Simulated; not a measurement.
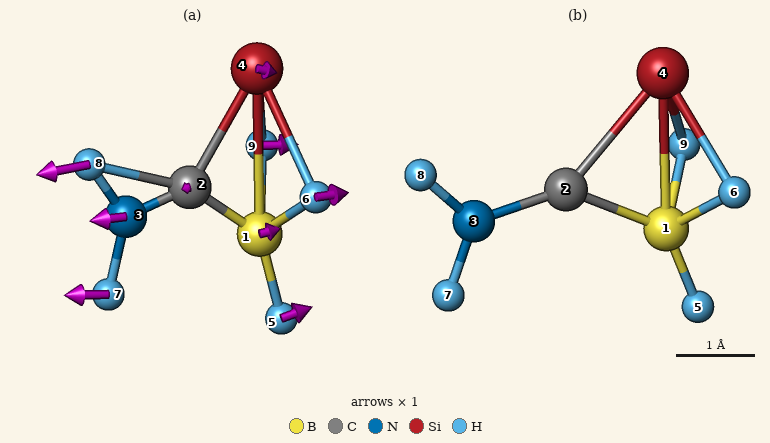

The structure of CH$_{5}$BNSi (charge +1) before (left) and after (right) a relaxation, at one scale. The purple arrows give the displacements, at their true length.

The picture is a ball-and-stick view, seen at a tilt.



These are results of RKS PBE-D4/def2-SVP, not measurements. (force threshold 0.03 eV/Å; at most 250 steps)

Summarise the run.

After 7 accepted moves (9 points after the start) the energy has fallen by 16.811 eV. The largest force component goes from 69 to 0.014 eV/Å. The line search rejected the trial steps at points 6, 8 of the run, counted from 0. The atom that moves furthest after the best rigid fit is H8 (0.74 Å). Largest moves by element: H 0.74 Å, N 0.51 Å, Si 0.30 Å, B 0.30 Å, C 0.12 Å. Near-neighbour distances that change, for instance: B1–N3 1.890 → 2.666 Å, C2–H8 1.460 → 2.042 Å, N3–Si4 2.540 → 3.091 Å, C2–N3 0.921 → 1.289 Å. Bond angles that change, for instance: B1–C2–Si4 97.2° → 74.5°, H7–N3–H8 134.2° → 115.3°, C2–N3–H8 104.4° → 122.9°. The run took 14 s on 2 threads of Arm Neoverse V2, on a shared host.
